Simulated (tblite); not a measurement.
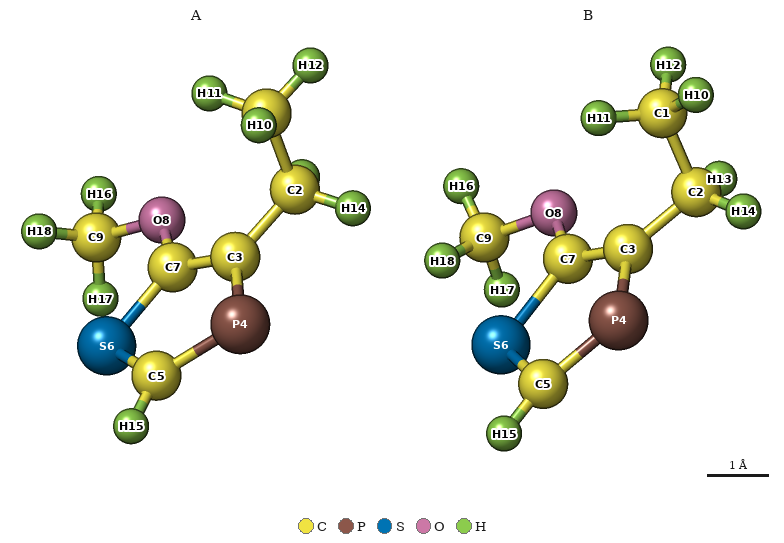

Two geometries of C$_{6}$H$_{9}$OPS, drawn at one scale. One is the start of a relaxation, the other its converged end. The picture is a ball-and-stick view, seen from a free direction.

Computed with GFN2-xTB geometry optimisation, gas phase (tblite 0.8.0). 

Which of the two is the end point?

Structure A is the relaxed one. Over 103 geometry steps the energy falls by 246.8 kJ/mol. The largest move after the best rigid fit is that of H10, 0.91 Å. By element the largest moves are H 0.91 Å, P 0.33 Å, C 0.25 Å, O 0.24 Å, S 0.07 Å. Some distances before and after: P4–S6 2.562 → 2.936 Å, S6–C7 1.889 → 1.738 Å, C5–S6 1.828 → 1.717 Å, C7–O8 1.415 → 1.349 Å. Among the angles between lasting bonds that change: P4–C5–H15 159.3° → 125.4°, C3–P4–C5 119.2° → 93.8°, P4–C5–S6 95.2° → 118.5°. Among other motions, torsion angles change about C1–C2 by about 65°, O8–C9 by about 25°.
